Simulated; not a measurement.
Co⁺: atomic calculation

System: Co⁺ (Z = 27, 26 electrons) in the configuration [Ar] 3d8.
Method: scalar-relativistic Kohn-Sham, SCAN, spin-unpolarised, spherical densities, finite nucleus (the in-house radial solver).

Input:
```
Z 27
configuration [Ar] 3d8
relativity scalar-relativistic
functional scan,scan
spin unpolarised
nucleus finite rms 3.7875 fm
c 137.035999084
```

Energies in input and log are in hartree, lengths in bohr (the nuclear radius in fm).

Hardware: 1 CPU thread, shared host.

The program's output:
```
1s      1   2.0000        -280.10516920
2s      1   2.0000         -33.49919206
2p      1   6.0000         -28.64365731
3s      1   2.0000          -4.01392502
3p      1   6.0000          -2.61228016
3d      1   8.0000          -0.44717579
Etot -1393.2526747559905
Ekin 1411.2536700308328
Encl -3334.331986162735
Eh 589.5612542463584
Exc -59.73561287044657
err 1.1361584390080283e-06
it 15
```

Orbitals:

```tsv
orbital	occupation	energy (eV)	⟨r⟩ (bohr)	outer maximum (bohr)
1s	2	−7622.0	0.05620	0.0368
2s	2	−911.559	0.2549	0.213
2p	6	−779.434	0.2248	0.172
3s	2	−109.224	0.7772	0.670
3p	6	−71.084	0.8234	0.682
3d	8	−12.168	1.133	0.682
```

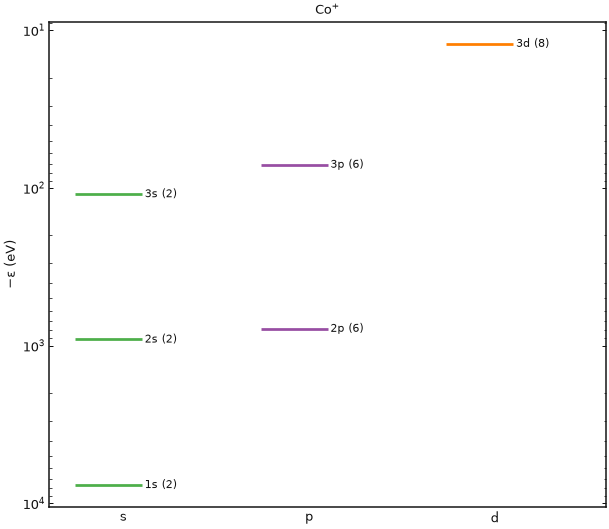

**Figure 1.** All occupied levels, on a logarithmic scale of binding energy, are drawn (occupations in brackets). The highest occupied level is 3d at −12.2 eV. The highest 4 occupied levels, from the top down, are 3d (−12.2 eV), 3p (−71.1 eV), 3s (−109.2 eV), 2p (−779.4 eV).

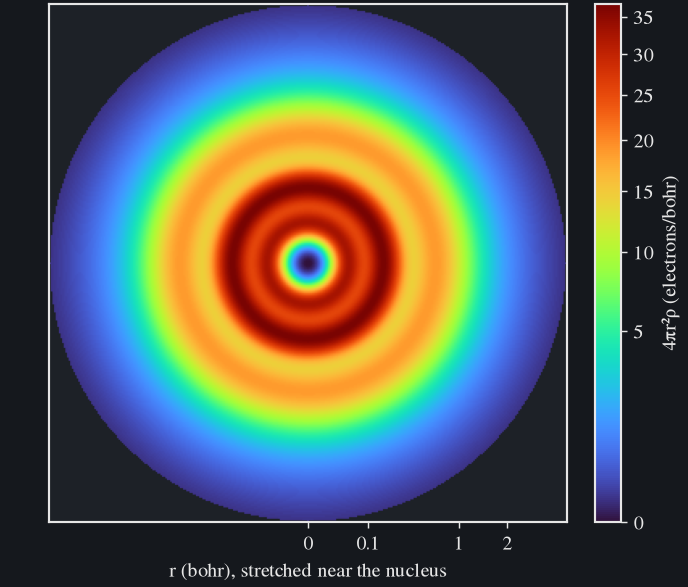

**Figure 2.** The radial density 4πr²ρ as a disc about the nucleus, with the radius drawn as r to the power 0.4. There are 3 maxima, at r = 0.0392, 0.179 and 0.666 bohr, parted by minima at 0.0852 and 0.418 bohr, inside which lie 2.1 and 10.7 electrons.

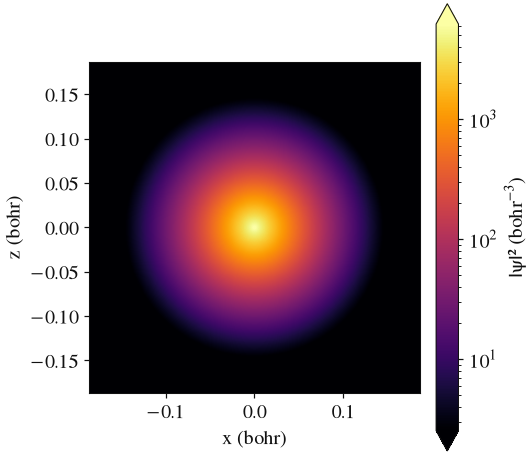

**Figure 3.** The 1s orbital. The radial function comes from the spherical calculation and is multiplied by a real spherical harmonic; the overall sign is chosen so that the largest lobe of P(r) is positive; at the scalar-relativistic level it is the large component. In the xz plane through the nucleus, the colour gives |ψ|² on a logarithmic scale. It has no angular node and no radial node. The maximum of P² lies at 0.0368 bohr, ⟨r⟩ = 0.0562 bohr, 90 % of the charge lies within 0.100 bohr, and the eigenvalue is −7622 eV, with 2 electrons in the shell.

Results in brief:

- outcome: converged
- total energy: −1393.2527 hartree
- kinetic energy: 1411.2537 hartree
- electron–nucleus energy: −3334.3320 hartree
- Hartree energy: 589.561254 hartree
- exchange–correlation energy: −59.735613 hartree
- radius at density 0.001 e/bohr³: 3.42 bohr
- SCF iterations: 15

Cost: the run behind this took 0.06 s of wall time on one thread (processor not recorded).
